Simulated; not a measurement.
## Geometry relaxation of CH$_{3}$OSi

CH$_{3}$OSi, multiplicity 2, computed with PBE0/def2-SVP, UKS.

Figures and captions count atoms from 1; the log counts them from 0 in places.

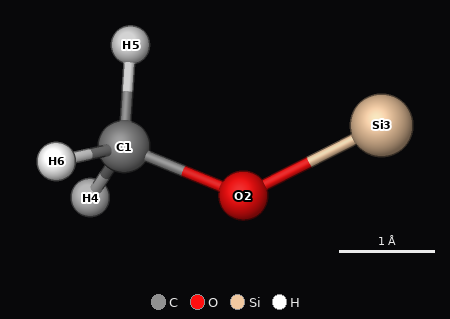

**Figure 1.** The starting structure (ball-and-stick view, seen at a tilt; atoms are numbered from 1 in the order of the input).

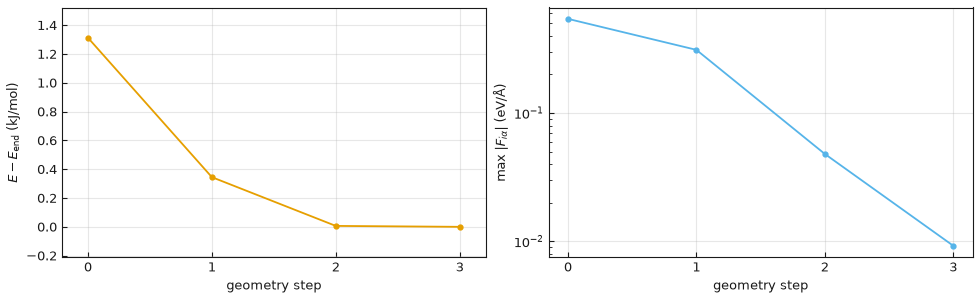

**Figure 2.** Progress of the relaxation, step by step (the first geometry is step 0 here and step 1 in the log).

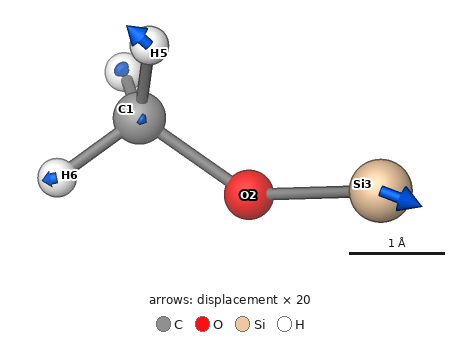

**Figure 3.** The starting structure with the displacements as blue arrows, magnified 20 times (ball-and-stick view, seen at a tilt). The two geometries are laid on each other by the best rigid fit. Over 3 geometry steps the energy falls by 1.31 kJ/mol. The largest force component goes from 0.54 to 0.0093 eV/Å. The largest move after the best rigid fit is that of Si3, 0.024 Å. Largest moves by element: Si 0.024 Å, H 0.017 Å, C 0.005 Å, O 0.003 Å. Distances before and after: O2–Si3 1.639 → 1.662 Å, C1–H5 1.095 → 1.105 Å, C1–H4 1.092 → 1.102 Å, C1–O2 1.410 → 1.406 Å. (Atoms are counted from 1 in the order of the input.)

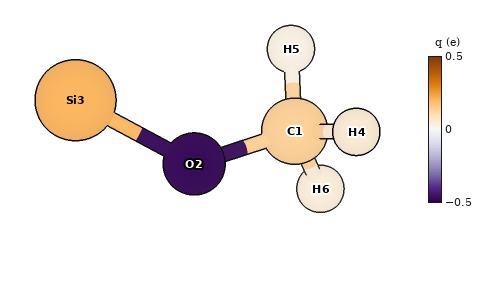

**Figure 4.** Mulliken charges, as the colour of each atom (ball-and-stick view, seen at an oblique angle; atoms are numbered from 1 in the order of the input). By element: C +0.14, O −0.48, Si +0.20 and H +0.03 to +0.05 e.

The input that produced these results follows, with the program's output.

## Input
```yaml
crystal:
  periodic: [false, false, false]
  atoms:
    - {symbol: C, position_ang: [-0.512400, 0.485500, -0.338500]}
    - {symbol: O, position_ang: [-0.443200, -0.446500, 0.717600]}
    - {symbol: Si, position_ang: [0.796900, -1.387300, 1.229900]}
    - {symbol: H, position_ang: [-1.296400, 0.180800, -1.035500]}
    - {symbol: H, position_ang: [0.443800, 0.547500, -0.868700]}
    - {symbol: H, position_ang: [-0.769300, 1.467500, 0.065400]}
basis:
  gaussian:
    orbitals: def2-SVP
hamiltonian:
  xc: {name: PBE0}
relax: {}
magnetization:
  spin_polarized: true
  initial_magnetization: 1
```

Launch command:
```bash
dft run run.yaml --threads 1 --pin off --max-ram 3480MiB --events-out events.jsonl --progress --plain --runs-dir runs
```

## Output
```
The last accepted step is kept in runs//last_step.txt (removed where the run ends without a failure and the disk answers)
Functional definition: PBE0
  name "PBE0"
  parameter a = 0.25
  parameter kappa = 0.804
  parameter beta = 0.06672455060314922
  exchange = (1 - a)*pbe_x(kappa = kappa, mu = beta*pi^2/3) + a*exact_x
  correlation = pbe_c(beta = beta)
640 factors; integrals over basis functions are off by at most 3.4e-4 eV
mean field evaluation 1: about -10993.1884 eV, gradient 3.1e1 eV
mean field evaluation 2: about -10976.6842 eV, gradient 6.9e1 eV
mean field evaluation 4: about -10997.2582 eV, gradient 3.2e0 eV
mean field evaluation 8: about -10997.3154 eV, gradient 3.3e-2 eV
mean field evaluation 16: about -10997.3154 eV, gradient 2.1e-5 eV
mean field -10997.31537671 eV, -404.1438858458 hartree, gradient 1.0e-5 eV, S^2 0.755561; 2 other end points of the search recorded, 0 dependent functions left out
the calculation of the forces begins
reference -10997.31539939 eV, -404.1438866795 hartree; 16, 15 occupied and 45, 46 virtual orbitals, 640 factors
relax step   1: F+E_penalty+E_count = -10997.31537671 eV  Δ(F+E_penalty+E_count) = +0.000e0 eV  max|allowed force component| = 5.425e-1 eV/Å  Δτ_max = 0.0000 Å  (44 SCF iters, accepted)
these checks for a lower state are left out or cut short: starts, cluster_reference, orbital_swaps, neighbouring_geometries, increment
640 factors; integrals over basis functions are off by at most 3.5e-4 eV
mean field evaluation 32: about -10997.3254 eV, gradient 6.9e-6 eV
mean field -10997.32540774 eV, -404.1442544797 hartree, gradient 6.9e-6 eV, S^2 0.755581; 0 other end points of the search recorded, 0 dependent functions left out
the calculation of the forces begins
reference -10997.32543039 eV, -404.1442553120 hartree; 16, 15 occupied and 45, 46 virtual orbitals, 640 factors
relax step   2: F+E_penalty+E_count = -10997.32540774 eV  Δ(F+E_penalty+E_count) = -1.003e-2 eV  max|allowed force component| = 3.111e-1 eV/Å  Δτ_max = 0.0132 Å  (39 SCF iters, accepted)
these checks for a lower state are left out or cut short: starts, cluster_reference, orbital_swaps, neighbouring_geometries, increment
640 factors; integrals over basis functions are off by at most 3.5e-4 eV
mean field -10997.32891733 eV, -404.1443834545 hartree, gradient 7.6e-6 eV, S^2 0.755617; 0 other end points of the search recorded, 0 dependent functions left out
the calculation of the forces begins
reference -10997.32893990 eV, -404.1443842842 hartree; 16, 15 occupied and 45, 46 virtual orbitals, 640 factors
relax step   3: F+E_penalty+E_count = -10997.32891733 eV  Δ(F+E_penalty+E_count) = -3.510e-3 eV  max|allowed force component| = 4.805e-2 eV/Å  Δτ_max = 0.0121 Å  (38 SCF iters, accepted)
these checks for a lower state are left out or cut short: starts, cluster_reference, orbital_swaps, neighbouring_geometries, increment
640 factors; integrals over basis functions are off by at most 3.5e-4 eV
mean field -10997.32898291 eV, -404.1443858647 hartree, gradient 5.5e-6 eV, S^2 0.755622; 0 other end points of the search recorded, 0 dependent functions left out
the calculation of the forces begins
reference -10997.32900547 eV, -404.1443866938 hartree; 16, 15 occupied and 45, 46 virtual orbitals, 640 factors
relax step   4: F+E_penalty+E_count = -10997.32898291 eV  Δ(F+E_penalty+E_count) = -6.558e-5 eV  max|allowed force component| = 9.253e-3 eV/Å  Δτ_max = 0.0012 Å  (36 SCF iters, accepted)
640 factors; integrals over basis functions are off by at most 3.5e-4 eV
mean field evaluation 64: about -10997.3290 eV, gradient 3.8e-3 eV
mean field -10997.32898291 eV, -404.1443858647 hartree, gradient 5.5e-6 eV, S^2 0.755622; 3 other end points of the search recorded, 0 dependent functions left out
the calculation of the forces begins
reference -10997.32900547 eV, -404.1443866938 hartree; 16, 15 occupied and 45, 46 virtual orbitals, 640 factors
Total energy: -10997.32900547 eV, -404.1443866938 hartree
Atom 0 at    -0.511739     0.482436    -0.335030 Å, force     0.004574    -0.009253     0.008448 eV/Å
Atom 1 at    -0.445792    -0.445451     0.718686 Å, force    -0.005573     0.002501     0.000366 eV/Å
Atom 2 at     0.805356    -1.404295     1.244719 Å, force     0.001305     0.002559    -0.003953 eV/Å
Atom 3 at    -1.301761     0.181450    -1.041444 Å, force     0.001994     0.003407    -0.000743 eV/Å
Atom 4 at     0.445704     0.557950    -0.881500 Å, force    -0.002547     0.001248    -0.000167 eV/Å
Atom 5 at    -0.772369     1.475409     0.064769 Å, force     0.000246    -0.000462    -0.003950 eV/Å
Dipole moment:    -0.018641     0.217885    -0.245852 e Å
```

## Trajectory as extended XYZ (Å, eV, eV/Å), 4 frames, from step=1 to step=4
```
6
Properties=species:S:1:pos:R:3:forces:R:3 step=1 energy=-10997.31538
C    -0.5124    0.4855   -0.3385    0.0499  -0.3104   0.3414
O    -0.4432   -0.4465    0.7176   -0.5425   0.4217  -0.2348
Si    0.7969   -1.3873    1.2299    0.5259  -0.4189   0.2398
H    -1.2964    0.1808   -1.0355   -0.2047  -0.0548  -0.2104
H     0.4438    0.5475   -0.8687    0.2385   0.0835  -0.2115
H    -0.7693    1.4675    0.0654   -0.0672   0.2789   0.0755
6
Properties=species:S:1:pos:R:3:forces:R:3 step=2 energy=-10997.32541
C    -0.5114    0.4840   -0.3372    0.0138  -0.1551   0.1753
O    -0.4433   -0.4475    0.7191   -0.3111   0.2948  -0.1960
Si    0.7998   -1.3965    1.2389    0.3064  -0.2401   0.1348
H    -1.3004    0.1803   -1.0389   -0.0562  -0.0104  -0.0660
H     0.4460    0.5547   -0.8781    0.0647   0.0272  -0.0627
H    -0.7713    1.4724    0.0663   -0.0176   0.0836   0.0147
6
Properties=species:S:1:pos:R:3:forces:R:3 step=3 energy=-10997.32892
C    -0.5118    0.4831   -0.3358    0.0119  -0.0461   0.0481
O    -0.4450   -0.4460    0.7187   -0.0194   0.0370  -0.0331
Si    0.8051   -1.4049    1.2457    0.0090  -0.0008  -0.0038
H    -1.3020    0.1815   -1.0414   -0.0020   0.0023  -0.0050
H     0.4455    0.5585   -0.8821    0.0016   0.0026  -0.0037
H    -0.7725    1.4754    0.0650   -0.0010   0.0050  -0.0024
6
Properties=species:S:1:pos:R:3:forces:R:3 step=4 energy=-10997.32898
C    -0.5117    0.4824   -0.3350    0.0046  -0.0093   0.0084
O    -0.4458   -0.4455    0.7187   -0.0056   0.0025   0.0004
Si    0.8054   -1.4043    1.2447    0.0013   0.0026  -0.0040
H    -1.3018    0.1815   -1.0414    0.0020   0.0034  -0.0007
H     0.4457    0.5579   -0.8815   -0.0025   0.0012  -0.0002
H    -0.7724    1.4754    0.0648    0.0002  -0.0005  -0.0040
```

## Results in brief

- outcome: converged
- total energy: −404.144387 hartree
- basis functions: 61
- largest force: 0.013 eV/Å
- ⟨S²⟩: 0.756
- SCF solution under orbital rotations: stable
- dipole moment: 1.58 D
- hardware: 1 thread of Intel Xeon (Granite Rapids), 32 GiB of memory available, shared host
- wall time: 6.9 s
- peak memory: 0.16 GiB
